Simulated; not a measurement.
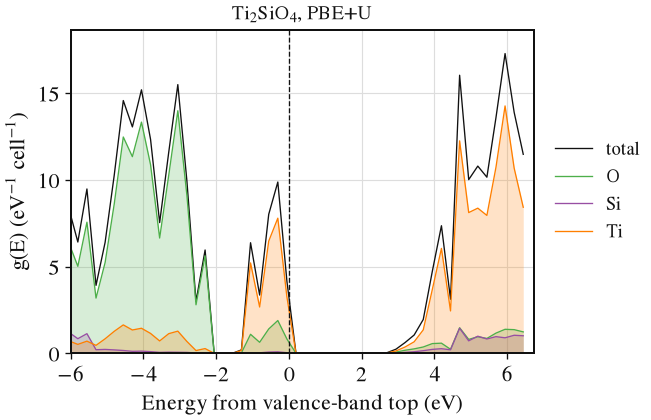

Density of states. Energies are counted from the top of the valence band. The partial curves are projected on Löwdin-orthogonalised atomic shells.

The material is Ti$_{2}$SiO$_{4}$, space group Fddd (No. 70), 14 atoms in the cell, a structure borrowed from another compound.

Level of theory: DFT with PBE, PAW plane waves, Ueff = 5.61 eV on Ti d, spin-polarised, 4×4×4 k mesh, 420 eV cutoff.

Is there a gap at the Fermi level, and how wide?

Answer. There is a gap; over the k points computed it is 2.57 eV.

Which states form the band edges?

Answer. By projected weight, the top eV of the valence band is Ti (80 %) and O (20 %); the bottom eV of the conduction band is Ti (65 %) and O (25 %).

How wide is the upper valence band?

Answer. The upper group of valence states starts about 1.3 eV under the valence-band top, with a gap beneath it; it holds about 8 electrons a cell.

The structure was built from a prototype or by substitution, so it need not be a known phase. The atoms aren't at rest in this cell (largest force 1.8 eV/Å), so the relaxed material can differ. The cell is at 10 GPa in this functional.

Timing: the run behind this (14 atoms in its input) took 1.7 min on 2 threads (processor not recorded). The program was a development build.
